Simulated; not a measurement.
**Mn2Ru: a trial structure relaxed**

Where does Mn2Ru go from the start given, cubic Laves (C15) type (Fd-3m, No. 227)?

Method: DFT PBE, scalar-relativistic, plane waves, PAW.

1 further run of the same task is left out (it didn't finish).

## Step 1: The starting structure

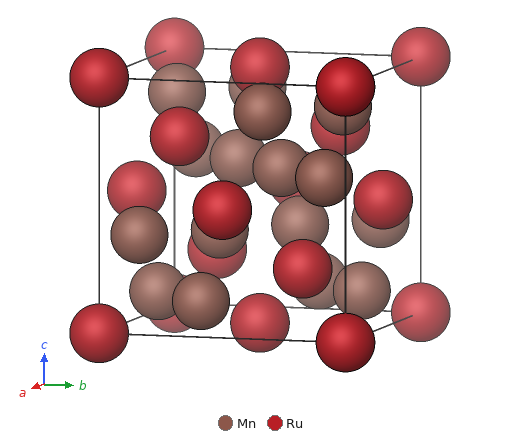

Start, viewed slightly off an axis; manganese brown, ruthenium red. Atoms on the faces are drawn again on the opposite ones. The cell drawn here is the conventional one.

As a file:

```
CELL_PARAMETERS angstrom
0.00000 3.40156 3.40156
3.40156 0.00000 3.40156
3.40156 3.40156 0.00000
ATOMIC_POSITIONS crystal
Mn 0.62500 0.62500 0.62500
Mn 0.12500 0.62500 0.62500
Mn 0.62500 0.62500 0.12500
Mn 0.62500 0.12500 0.62500
Ru 0.00000 0.00000 0.00000
Ru 0.25000 0.25000 0.25000
```

## Step 2: A first look at the start

input.yaml reads:

```yaml
crystal:
  lattice:
    - [0.0, 3.4015574502, 3.4015574502]
    - [3.4015574502, 0.0, 3.4015574502]
    - [3.4015574502, 3.4015574502, 0.0]
  atoms:
    - { symbol: Mn, position: [0.625, 0.625, 0.625], spin: 4.0 }
    - { symbol: Mn, position: [0.125, 0.625, 0.625], spin: 4.0 }
    - { symbol: Mn, position: [0.625, 0.625, 0.125], spin: 4.0 }
    - { symbol: Mn, position: [0.625, 0.125, 0.625], spin: 4.0 }
    - { symbol: Ru, position: [0.0, 0.0, 0.0] }
    - { symbol: Ru, position: [0.25, 0.25, 0.25] }
basis:
  ecutwfc: 420
kpoints:
  mp_grid: { grid: [4, 4, 4] }
hamiltonian:
  xc: pbe
scf:
  occupations: { method: gaussian, width: 0.1 }
  lower_state_search: "off"
output:
  forces: true
  stress: true
  eigenvalues: true
  populations: true
magnetization:
  spin_polarized: true
```

Command:

```
dft run input.yaml --threads 1 --pin off --max-ram 2560MiB --backend cpu --events-out ev --progress --plain --runs-dir out
```

Output, cut to the lines that bear on the results:

```text
Warning: RAYON_NUM_THREADS=1 ignored (pool sized by the plan → 1); use --threads N
[...]
Pseudopotentials: kind: paw
Pseudopotential: Mn, paw, valence charge 15, recommended cutoff 420 eV (normal), Mn.paw
Pseudopotential: Ru, paw, valence charge 16, recommended cutoff 420 eV (normal), Ru.paw
Functional definition: PBE
[...]
Crystal: 6 atoms, lattice volume = 78.716 Å³
Basis set: ecut = 420 eV, 1471 PW (Γ), exchange–correlation on 72×72×72 points (8 copies of the dense FFT grid, shifted against one another)
Bands: 65, of which v1, the nominal top of the filled ones, is band 46 counted from 1 (45 counted from 0)
Symmetry: 48 space group operations
Space group: Fd-3m (ITA 227), of the structure as read, at distance tolerance 4.3e-5 Å
[...]
  atom   3  Mn     0.00000000    -0.00000000     0.00000000
  atom   4  Mn     0.00000000    -0.00000000    -0.00000000
  atom   5  Ru     0.00000000     0.00000000     0.00000000
  atom   6  Ru     0.00000000     0.00000000     0.00000000
[...]
--- Stress (GPa, compression-positive) ---
      -21.988896      -0.000000      -0.000000
       -0.000000     -21.988896      -0.000000
        0.000000      -0.000000     -21.988896
  P = ⅓ Tr σ = -21.9889 GPa (-219.889 kbar)
--- Band table (eV; the first three rows and the last of 16) ---
[...]
--- Löwdin populations: 6 sites ---
  site symbol       q [e]    m [muB]
     0     Mn     14.7521     0.7889
     1     Mn     14.7521     0.7889
     2     Mn     14.7521     0.7889
     3     Mn     14.7521     0.7889
     4     Ru     16.0753    -0.3866
     5     Ru     16.0753    -0.3866
  spilling = 0.009140 (of n_electrons = 92.000000)
```

Run time: 9.8 s. Hardware: 1 thread of Intel Xeon Platinum 8375C at 2.90GHz (Ice Lake), shared host; peak memory 0.46 GiB.

Per atom:

| atom | moment in the atom's sphere (μB) | Löwdin electrons |
| --- | --- | --- |
| Mn1 | 0.75 | 14.75 |
| Mn2 | 0.75 | 14.75 |
| Mn3 | 0.75 | 14.75 |
| Mn4 | 0.75 | 14.75 |
| Ru5 | -0.35 | 16.08 |
| Ru6 | -0.35 | 16.08 |

The Löwdin counts miss 0.84 of the 92 electrons, which the atomic orbitals do not span, so they are no charges.

From the probe: pressure -22.0 GPa, largest force 0.00 eV/Å, gap on this mesh none (metal). With stress or forces this large, a rough relaxation on a coarse mesh goes ahead of the careful one.

## Step 3: Coarse relaxation

input.yaml reads:

```yaml
crystal:
  lattice:
    - [0.0, 3.4015574502, 3.4015574502]
    - [3.4015574502, 0.0, 3.4015574502]
    - [3.4015574502, 3.4015574502, 0.0]
  atoms:
    - { symbol: Mn, position: [0.625, 0.625, 0.625], spin: 0.82 }
    - { symbol: Mn, position: [0.125, 0.625, 0.625], spin: 0.82 }
    - { symbol: Mn, position: [0.625, 0.625, 0.125], spin: 0.82 }
    - { symbol: Mn, position: [0.625, 0.125, 0.625], spin: 0.82 }
    - { symbol: Ru, position: [0.0, 0.0, 0.0], spin: -0.38 }
    - { symbol: Ru, position: [0.25, 0.25, 0.25], spin: -0.38 }
basis:
  ecutwfc: 420
kpoints:
  mp_grid: { grid: [4, 4, 4] }
hamiltonian:
  xc: pbe
scf:
  occupations: { method: gaussian, width: 0.1 }
  lower_state_search: "off"
output:
  forces: true
  stress: true
  eigenvalues: true
  populations: true
magnetization:
  spin_polarized: true
relax:
  adjacent_minimum: "off"
  f_tol: 0.04
  max_steps: 70
  cell: { stress_tol: 0.4 }
```

Command:

```
dft run input.yaml --threads 1 --pin off --max-ram 2560MiB --backend cpu --events-out ev --progress --plain --runs-dir out
```

Output:

```text
Warning: RAYON_NUM_THREADS=1 ignored (pool sized by the plan → 1); use --threads N
Engine: dft, x86_64-unknown-linux-gnu
[... 4 set-up lines as earlier in the session ...]
  parameter kappa = 0.804
  parameter beta = 0.06672455060314922
  exchange = pbe_x(kappa = kappa, mu = beta*pi^2/3)
  correlation = pbe_c(beta = beta)
Crystal: 6 atoms, lattice volume = 78.716 Å³
Basis set: ecut = 420 eV, 1471 PW (Γ), exchange–correlation on 72×72×72 points (8 copies of the dense FFT grid, shifted against one another)
Bands: 58, of which v1, the nominal top of the filled ones, is band 46 counted from 1 (45 counted from 0)
[... 2 set-up lines as earlier in the session ...]
Magnetic group: BNS 227.128 (UNI 1630), of the structure as read, at distance tolerance 4.3e-5 Å
k-points: 8 of 64
Non-local potential: Mn, projectors of the file, l = 0: 3, l = 1: 2, l = 2: 3, l = 3: 1
Non-local potential: Ru, projectors of the file, l = 0: 3, l = 1: 2, l = 2: 2, l = 3: 1
PAW form: soft (Blöchl's): semilocal exchange-correlation on the pseudo side does not see the compensation charge
PAW one-centre angular grid: Mn, 590 points (default); XC on 64 Gauss nodes
PAW one-centre angular grid: Ru, 590 points (default); XC on 64 Gauss nodes
Initial density: superposition of atomic densities (chi_scale 0.1, normalization cell, long waves kept (reshape's long-wave potential 0.00 eV rms))
Starting moments: Σ|m| = 4.04 μB on 6 of 6 sites
Initial wavefunctions: pseudopotential atomic-orbital guess
Functional: x = pbe(κ = 0.804, μ = 0.2195149727645171), c = pbe(β = 0.06672455060314922)
SCF iter   1: F=—  HF=-27391.255808 eV  |F-HF|=—  |Δ(HF+E_count)|=         —  Δρ=3.47e-1 (↑2.86e-1 ↓3.47e-1)  dr2=5.98e2  dr2_m=8.07e-1  M=1.108 μB ∫|m|=1.795 μB  β_m=0.30  ethr=3.10e-3  ⟨swp⟩=4.4  Hψ=2669  notcnv=0
preconditioner: auto → Kerker (q_TF=auto, 2.800 Å⁻¹)  [metal: Δε(μ)=0.066 eV  Ē_g=5.310 eV  σ=0.100 eV  W_gap=0.33  n_scr=26 (ndim 8)  ℏωp=27.8 eV  f_vac=0.000  D(μ)=4.92/eV (n_scr^D=58)]
spin=Collinear: Kerker preconditioning applied to the charge; magnetization (m = ρ↑ − ρ↓) channel mixes plain (no charge-response kernel on spin).
SCF iter   2: F=—  HF=-27367.791811 eV  |F-HF|=—  |Δ(HF+E_count)|=    2.35e1  Δρ=2.46e-1 (↑2.46e-1 ↓1.82e-1)  dr2=1.42e2  dr2_m=7.89e-1  M=1.341 μB ∫|m|=1.427 μB  β_m=0.30  ethr=3.10e-3  ⟨swp⟩=4.1  Hψ=2513  notcnv=0  defer=58
preconditioner: auto → Resta (q_TF=auto, 2.800 Å⁻¹)  ε∞=30.5  [insulator: Δε(μ)=0.120 eV  Ē_g=5.115 eV  σ=0.100 eV  W_gap=0.50  n_scr=26 (ndim 8)  ℏωp=27.8 eV  f_vac=0.000  D(μ)=6.68/eV (n_scr^D=64)  ε∞_Penn≈30.5]
spin=Collinear: Resta preconditioning applied to the charge; magnetization (m = ρ↑ − ρ↓) channel mixes plain (no charge-response kernel on spin).
SCF iter   3: F=—  HF=-27353.652519 eV  |F-HF|=—  |Δ(HF+E_count)|=    1.41e1  Δρ=7.07e-2 (↑7.07e-2 ↓5.47e-2)  dr2=7.88e0  dr2_m=9.61e-2  M=1.403 μB ∫|m|=1.989 μB  β_m=0.30  ethr=3.10e-3  ⟨swp⟩=4.0  Hψ=2159  notcnv=0  defer=57
SCF iter   4: F=—  HF=-27358.570437 eV  |F-HF|=—  |Δ(HF+E_count)|=    4.92e0  Δρ=1.91e-1 (↑1.91e-1 ↓1.52e-1)  dr2=1.00e2  dr2_m=3.51e-1  M=2.411 μB ∫|m|=3.069 μB  β_m=0.30  ethr=3.10e-3  ⟨swp⟩=4.0  Hψ=2536  notcnv=0  defer=47
SCF iter   5: F=—  HF=-27351.994591 eV  |F-HF|=—  |Δ(HF+E_count)|=    6.58e0  Δρ=2.54e-2 (↑2.54e-2 ↓2.32e-2)  dr2=2.54e0  dr2_m=1.60e-2  M=1.818 μB ∫|m|=2.445 μB  β_m=0.30  ethr=3.10e-3  ⟨swp⟩=3.2  Hψ=2010  notcnv=0  defer=32
SCF iter   6: F=—  HF=-27353.052310 eV  |F-HF|=—  |Δ(HF+E_count)|=    1.06e0  Δρ=9.04e-2 (↑9.04e-2 ↓6.18e-2)  dr2=2.61e1  dr2_m=2.24e-1  M=2.445 μB ∫|m|=3.186 μB  β_m=1.00  ethr=2.76e-3  ⟨swp⟩=2.6  Hψ=1475  notcnv=0  defer=44
SCF iter   7: F=—  HF=-27351.852629 eV  |F-HF|=—  |Δ(HF+E_count)|=    1.20e0  Δρ=1.71e-2 (↑1.71e-2 ↓1.58e-2)  dr2=1.01e0  dr2_m=3.78e-3  M=2.254 μB ∫|m|=3.161 μB  β_m=1.00  ethr=2.76e-3  ⟨swp⟩=2.8  Hψ=1377  notcnv=0  defer=43
SCF iter   8: F=—  HF=-27351.848455 eV  |F-HF|=—  |Δ(HF+E_count)|=   4.17e-3  Δρ=1.41e-2 (↑1.41e-2 ↓1.10e-2)  dr2=7.50e-1  dr2_m=1.87e-3  M=2.228 μB ∫|m|=3.244 μB  β_m=1.00  ethr=1.09e-3  ⟨swp⟩=2.0  Hψ=1183  notcnv=0  defer=50
SCF iter   9: F=—  HF=-27351.822735 eV  |F-HF|=—  |Δ(HF+E_count)|=   2.57e-2  Δρ=2.40e-3 (↑1.43e-3 ↓2.40e-3)  dr2=9.33e-4  dr2_m=2.43e-3  M=2.090 μB ∫|m|=3.222 μB  β_m=0.30  ethr=8.16e-4  ⟨swp⟩=2.1  Hψ=1030  notcnv=0  defer=50
SCF iter  10: F=—  HF=-27351.827331 eV  |F-HF|=—  |Δ(HF+E_count)|=   4.60e-3  Δρ=1.54e-3 (↑1.54e-3 ↓1.53e-3)  dr2=4.04e-3  dr2_m=9.82e-4  M=2.099 μB ∫|m|=3.258 μB  β_m=0.30  ethr=1.01e-6  ⟨swp⟩=2.0  Hψ=1547  notcnv=0  defer=50
Mixer restart at iter 10: flushing history
spin-set hold released at iteration 10 (site moments contracting): the magnetisation degrees of freedom join the quasi-Newton model from the next iteration; the mixer history was flushed
SCF iter  11: F=—  HF=-27351.829683 eV  |F-HF|=—  |Δ(HF+E_count)|=   2.35e-3  Δρ=1.51e-3 (↑1.04e-3 ↓1.51e-3)  dr2=2.34e-3  dr2_m=8.22e-4  M=2.088 μB ∫|m|=3.272 μB  β_m=0.39  ethr=1.01e-6  ⟨swp⟩=2.0  Hψ=1218  notcnv=0  defer=50
SCF iter  12: F=—  HF=-27351.831560 eV  |F-HF|=—  |Δ(HF+E_count)|=   1.88e-3  Δρ=2.51e-3 (↑2.51e-3 ↓5.70e-4)  dr2=8.61e-3  dr2_m=9.84e-4  M=2.111 μB ∫|m|=3.324 μB  β_m=0.12  ethr=1.01e-6  ⟨swp⟩=2.1  Hψ=1277  notcnv=0  defer=50  recentre
SCF iter  13: F=—  HF=-27351.831439 eV  |F-HF|=—  |Δ(HF+E_count)|=   1.21e-4  Δρ=9.90e-4 (↑9.90e-4 ↓9.88e-4)  dr2=7.18e-5  dr2_m=6.64e-4  M=2.102 μB ∫|m|=3.327 μB  β_m=0.13  ethr=1.01e-6  ⟨swp⟩=2.0  Hψ=1183  notcnv=0  defer=50
SCF iter  14: F=—  HF=-27351.832653 eV  |F-HF|=—  |Δ(HF+E_count)|=   1.21e-3  Δρ=7.91e-4 (↑7.82e-4 ↓7.91e-4)  dr2=3.41e-5  dr2_m=4.25e-4  M=2.120 μB ∫|m|=3.406 μB  β_m=0.21  ethr=7.80e-8  ⟨swp⟩=2.5  Hψ=1776  notcnv=0  defer=50
SCF iter  15: F=—  HF=-27351.834396 eV  |F-HF|=—  |Δ(HF+E_count)|=   1.74e-3  Δρ=6.19e-4 (↑6.19e-4 ↓3.14e-4)  dr2=6.27e-5  dr2_m=1.47e-4  M=2.179 μB ∫|m|=3.605 μB  β_m=0.70  ethr=3.71e-8  ⟨swp⟩=3.1  Hψ=2124  notcnv=0  defer=50
SCF iter  16: F=—  HF=-27351.835113 eV  |F-HF|=—  |Δ(HF+E_count)|=   7.17e-4  Δρ=3.90e-4 (↑3.90e-4 ↓3.64e-4)  dr2=1.22e-4  dr2_m=7.96e-5  M=2.280 μB ∫|m|=3.831 μB  β_m=0.85  ethr=3.71e-8  ⟨swp⟩=3.1  Hψ=1970  notcnv=0  defer=50
SCF iter  17: F=—  HF=-27351.835171 eV  |F-HF|=—  |Δ(HF+E_count)|=   5.83e-5  Δρ=2.31e-4 (↑2.31e-4 ↓1.96e-4)  dr2=7.46e-5  dr2_m=1.70e-5  M=2.325 μB ∫|m|=3.900 μB  β_m=0.91  ethr=3.71e-8  ⟨swp⟩=2.3  Hψ=1624  notcnv=0  defer=50
SCF iter  18: F=—  HF=-27351.835178 eV  |F-HF|=—  |Δ(HF+E_count)|=   6.27e-6  Δρ=1.67e-4 (↑1.67e-4 ↓4.70e-5)  dr2=3.11e-5  dr2_m=3.83e-6  M=2.335 μB ∫|m|=3.902 μB  β_m=0.92  ethr=3.71e-8  ⟨swp⟩=2.0  Hψ=1409  notcnv=0  defer=50
SCF iter  19: F=—  HF=-27351.835179 eV  |F-HF|=—  |Δ(HF+E_count)|=   1.06e-6  Δρ=5.34e-5 (↑5.34e-5 ↓1.57e-5)  dr2=3.59e-6  dr2_m=3.06e-7  M=2.329 μB ∫|m|=3.889 μB  β_m=0.87  ethr=3.38e-8  ⟨swp⟩=2.1  Hψ=1176  notcnv=0  defer=50
SCF iter  20: F=—  HF=-27351.835179 eV  |F-HF|=—  |Δ(HF+E_count)|=   1.68e-7  Δρ=1.35e-5 (↑1.35e-5 ↓1.18e-5)  dr2=1.26e-7  dr2_m=7.46e-8  M=2.329 μB ∫|m|=3.888 μB  β_m=0.84  ethr=3.90e-9  ⟨swp⟩=1.5  Hψ=1003  notcnv=0  defer=50
SCF iter  21: F=—  HF=-27351.835179 eV  |F-HF|=—  |Δ(HF+E_count)|=   8.16e-8  Δρ=7.08e-6 (↑7.08e-6 ↓4.91e-6)  dr2=1.50e-7  dr2_m=3.00e-9  M=2.327 μB ∫|m|=3.885 μB  β_m=0.92  ethr=1.09e-10  ⟨swp⟩=10.2  Hψ=4117  notcnv=0
SCF iter  22: F=-27351.835179 eV  HF=-27351.835179 eV  |F-HF|=4.18e-10  |Δ(HF+E_count)|=   8.60e-9  Δρ=5.84e-7 (↑3.87e-7 ↓5.84e-7)  dr2=5.74e-10  dr2_m=1.03e-10  M=2.327 μB ∫|m|=3.885 μB  ethr=1.09e-10  ⟨swp⟩=2.1  Hψ=2626  notcnv=0
SCF 1 converged in 22 iterations: F = -27351.835179 eV  dr2 = 5.74e-10
relax step   1: F+E_penalty+E_count = -27351.83517867 eV  Δ(F+E_penalty+E_count) = +0.000e0 eV  max|allowed force component| = 4.819e-18 eV/Å  Δτ_max = 0.0000 Å  P = -21.989 GPa  Ω = 78.716 Å³  (22 SCF iters, dr2 threshold 1.00e-7 eV, accepted)
[... 23 lines left out ...]
relax step   2: F+E_penalty+E_count = -27352.43704437 eV  Δ(F+E_penalty+E_count) = -6.019e-1 eV  max|allowed force component| = 1.696e-17 eV/Å  Δτ_max = 0.0000 Å  P = +1.363 GPa  Ω = 70.583 Å³  energy of the carried Pulay correction = +2.698e-3 eV  (13 SCF iters, dr2 threshold 6.00e-7 eV, accepted)
[... 14 lines left out ...]
relax step   3: F+E_penalty+E_count = -27352.43825677 eV  Δ(F+E_penalty+E_count) = -1.212e-3 eV  max|allowed force component| = 1.879e-17 eV/Å  Δτ_max = 0.0000 Å  P = -0.334 GPa  Ω = 71.011 Å³  energy of the carried Pulay correction = +2.549e-3 eV  (9 SCF iters, dr2 threshold 6.00e-7 eV, accepted)
[... 12 lines left out ...]
relax step   4: F+E_penalty+E_count = -27352.43512342 eV  Δ(F+E_penalty+E_count) = +3.133e-3 eV  max|allowed force component| = 1.879e-17 eV/Å  Δτ_max = 0.0000 Å  P = -0.304 GPa  Ω = 71.011 Å³  stress off target by 3.04e-1 GPa  SCF on the basis re-selected at this cell (its energy is not comparable with the rows above)  (6 SCF iters)
basis re-selected at this cell: Δ(F+E_penalty+E_count) = +3.133e-3 eV, ΔP = +0.030 GPa vs the last step (what re-selecting the basis moved, of the pressure what is left beyond the Pulay correction that the steps carried, after the strain that the cell walked since its last selection, with what the two solves' SCF thresholds leave and, on support functions, any second-order correction that the steps lacked; it is no measure of the basis error at this ecutwfc). The dense FFT grid was sized anew with the basis: this SCF ran on 32×32×32 points, the steps before it on 36×36×36, so part of this shift can come from that change (see relax.cell in the input reference). This SCF's stress stands 3.04e-1 GPa from its target on what of the cell is left free (relax.cell.stress_tol is 4.00e-1 GPa) and its largest allowed force component is 1.88e-17 eV/Å (relax.f_tol is 4.00e-2 eV/Å): within both
SCF converged after 6 iterations
Magnetization: 1.5204 μB (46.7602 up, 45.2398 down)
Absolute magnetization: 2.1036 μB (∫|ρ↑−ρ↓|, with the PAW one-centre terms)
Spin contamination: 0.0739 ħ² per cell (⟨S²⟩ above its minimum at these occupations)
Per-site moments (μB) at R_I (Å): [(0.43361697180567066, 0.9586821996819987), (0.4336169718056706, 0.9586821996819987), (0.433616971805671, 0.9586821996819987), (0.43361697180567066, 0.9586821996819987), (-0.12647871939949537, 1.1241545245126596), (-0.12647871939949526, 1.1241545245126596)]
Free energy (F): -27352.435123 eV
Harris-Foulkes:  -27352.435123 eV  (|F-HF|=7.24e-10)
Internal energy: -27352.392701 eV  (E = F + TS)
E sigma→0 (E₀):  -27352.413912 eV
Entropy (-TS):   -0.042422 eV (-7.070 meV/atom)
Fermi energy:    21.432688 eV
--- Per-component energies (eV) ---
  E_band       = -752.776599
  E_kinetic    = 2260.600529
  E_local      = -9089.670954  (includes V_loc(G=0)·N_el)
  E_nonlocal   = 1632.887606
  E_hartree    = 3564.830182
  E_xc         = -844.001486
  E_vxc        = -1071.669372  (∫ρ·V_xc dr)
  E_paw        = -12106.814332  (= ΣΔE_a)
  E_vpaw       = -1614.585309  (= ΣTr[D̂ρ^β])
  E_aug_tail   = -0.000358  (compensation charges beyond the density's cutoff)
  E_ewald      = -12770.223887
  E_smearing   = -0.042422  (= −TS)
  E_closure    = 0.000000  (closes the sum)
  Σ components = -27352.435123   (vs F -27352.435123, Δ=0.00e0)
--- Forces (eV/Å), atoms counted from 1 ---
  atom   1  Mn     0.00000000    -0.00000000     0.00000000
  atom   2  Mn     0.00000000     0.00000000    -0.00000000
  atom   3  Mn     0.00000000    -0.00000000     0.00000000
  atom   4  Mn     0.00000000    -0.00000000    -0.00000000
  atom   5  Ru    -0.00000000    -0.00000000    -0.00000000
  atom   6  Ru     0.00000000     0.00000000     0.00000000
  max |Σ_I F_I| component: 1.16e-17 eV/Å
--- Stress (GPa, compression-positive) ---
       -0.304294       0.000000       0.000000
        0.000000      -0.304294       0.000000
        0.000000       0.000000      -0.304294
  P = ⅓ Tr σ = -0.3043 GPa (-3.043 kbar)
--- Band table (eV; the first three rows and the last of 16) ---
  k-point 0 ↑: bands = ["-58.4298", "-58.2165", "-58.2165", "-58.2165", "-51.4610", "-51.4057", "-27.7254", "-27.3519", "-27.3519", "-27.3519", "-27.2297", "-27.2297", "-26.8382", "-26.8382", "-26.8382", "-26.5729", "-26.5729", "-26.5729", "-21.4932", "-21.4932", "-21.4932", "-21.3196", "-21.3196", "-21.3196", "13.0552", "15.8876", "16.6147", "16.6147", "16.6147", "17.7277", "17.7277", "17.7277", "17.8449", "17.8449", "18.3312", "18.3312", "19.0579", "19.0579", "19.0579", "19.9846", "19.9846", "19.9846", "20.4295", "20.4295", "21.3531", "21.3531", "21.3531", "22.2094", "22.2094", "22.2094", "22.6874", "22.6874", "23.4784", "23.4784", "23.4784", "23.6612", "26.9369", "26.9369"]
[... 3 lines left out ...]
--- Relaxed structure (3 steps of the walk, 3 accepted, 1 SCFs on fresh bases) ---
  F+E_penalty+E_count = -27352.43512342 eV   max|allowed force component| = 1.879e-17 eV/Å   (the final SCF, on the basis selected at the relaxed cell)
  cell:  # Å, volume = 71.0112 Å³
    - [8.662132455922502e-34, 3.2867427122326163, 3.2867427122326163]
    - [3.2867427122326163, 8.407363854277721e-34, 3.2867427122326163]
    - [3.2867427122326163, 3.2867427122326163, 2.8024546180925743e-34]
  atoms:
    - { symbol: Mn, position: [0.625, 0.625, 0.625] }
    - { symbol: Mn, position: [0.125, 0.625, 0.625] }
    - { symbol: Mn, position: [0.625, 0.625, 0.125] }
    - { symbol: Mn, position: [0.625, 0.125, 0.625] }
    - { symbol: Ru, position: [6.272147189180079e-34, -5.091598493913893e-34, -5.5309879313499145e-34] }
    - { symbol: Ru, position: [0.25, 0.25, 0.25] }
--- Löwdin populations: 6 sites ---
  site symbol       q [e]    m [muB]
     0     Mn     14.7703     0.4597
     1     Mn     14.7703     0.4597
     2     Mn     14.7703     0.4597
     3     Mn     14.7703     0.4597
     4     Ru     16.0686    -0.1448
     5     Ru     16.0686    -0.1448
  spilling = 0.008497 (of n_electrons = 92.000000)
```

Run time: 26 s. Hardware: 1 thread of Intel Xeon Platinum 8375C at 2.90GHz (Ice Lake), shared host; peak memory 0.47 GiB.

Step by step:

| step | E - E(step 1) (eV/cell) | largest force component (eV/Å) | pressure (GPa) | volume (Å³) |
| --- | --- | --- | --- | --- |
| 1 | 0.0000 | 0.0000 | -21.99 | 78.72 |
| 2 | -0.6019 | 0.0000 | 1.36 | 70.58 |
| 3 | -0.6031 | 0.0000 | -0.33 | 71.01 |
| 4 | -0.5999 | 0.0000 | -0.30 | 71.01 |

Step 1 is the start. Step 4 repeats the geometry before it on a plane-wave basis chosen anew for that cell, so its energy need not be comparable with the rows above.

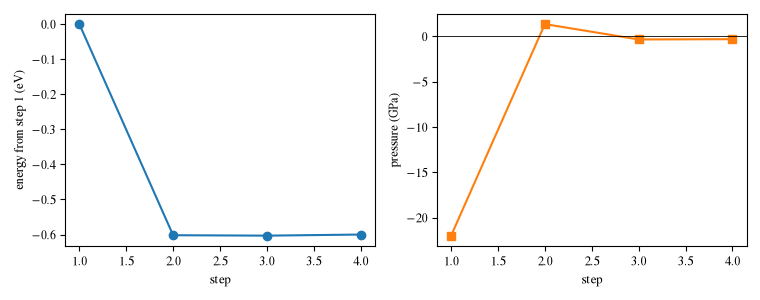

Energy and pressure along the relaxation.

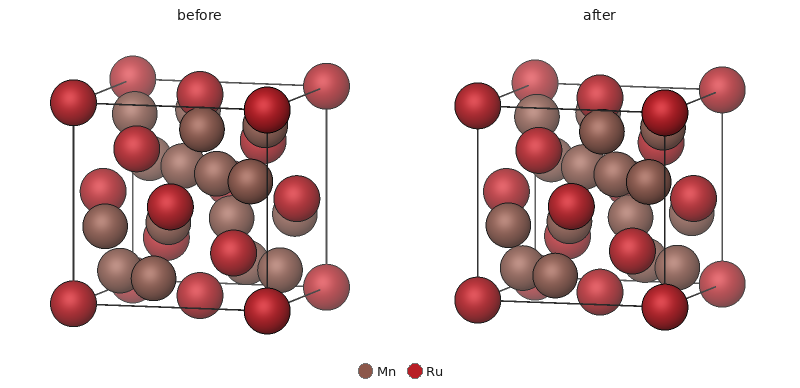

The structure before (left) and after (right) the relaxation, drawn at the same scale.

Lengths and angles in the start's conventional setting:

|  | before | after | change |
| --- | --- | --- | --- |
| a (Å) | 6.803 | 6.573 | -3.4 % |
| b (Å) | 6.803 | 6.573 | -3.4 % |
| c (Å) | 6.803 | 6.573 | -3.4 % |
| volume (Å³/atom) | 13.12 | 11.84 | -9.8 % |
| shortest distance (Å) | 2.405 | 2.324 | -3.4 % |
| space group (0.01 Å) | Fd-3m | Fd-3m | same |

Forces and stress were held to the start's 48 operations: a distortion of lower symmetry was not tested.

Per atom:

| atom | moment in the atom's sphere (μB) | Löwdin electrons |
| --- | --- | --- |
| Mn1 | 0.43 | 14.77 |
| Mn2 | 0.43 | 14.77 |
| Mn3 | 0.43 | 14.77 |
| Mn4 | 0.43 | 14.77 |
| Ru5 | -0.13 | 16.07 |
| Ru6 | -0.13 | 16.07 |

The Löwdin counts miss 0.78 of the 92 electrons, which the atomic orbitals do not span, so they are no charges.

[end of part 1 of 2]
